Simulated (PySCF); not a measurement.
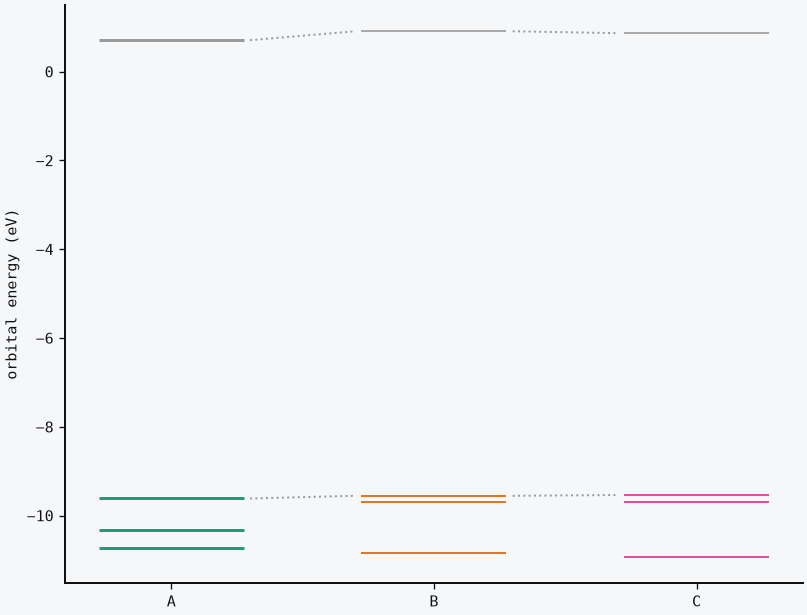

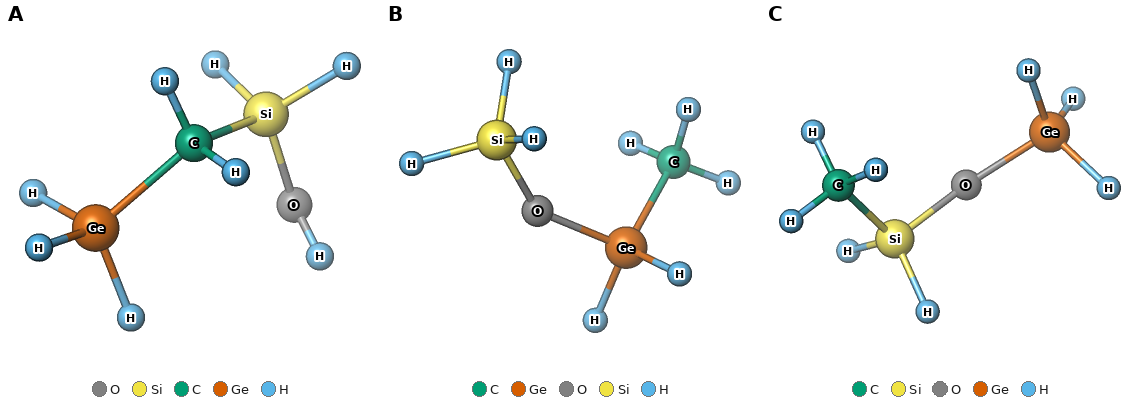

Related molecules: A is CH₈GeOSi, SMILES O[SiH2][CH2][GeH3], singlet; B is CH₈GeOSi, SMILES [CH3][GeH2][O][SiH3], singlet; C is CH₈GeOSi, SMILES C[SiH2][O][GeH3], singlet. Frontier orbital energies, CAM-B3LYP/def2-SVPD with PySCF, at a GFN2-xTB geometry (no frequency check); drawn are at most three filled levels and, in grey, the LUMO with any level within 0.03 eV of it; dotted lines join the HOMOs and the LUMOs.

Question: What does the change do to the frontier levels?

Answer: From A to B the HOMO rises by 0.06 eV and the LUMO rises by 0.20 eV, so the separation goes from 10.32 to 10.46 eV. From A to C the HOMO rises by 0.08 eV and the LUMO rises by 0.16 eV, so the separation goes from 10.32 to 10.40 eV.

Limits of at least one run: empty levels above zero depend strongly on the basis; one conformer of a flexible molecule; the tight-binding geometry is rougher than a DFT one and adds to the error.

Cost: 3 timed runs behind this (TDDFT CAM-B3LYP/def2-SVPD; inputs of 12 atoms) took 31 to 36 s of wall time each, on one thread of Arm Neoverse V1. The hosts were shared with other jobs, which can slow a run.
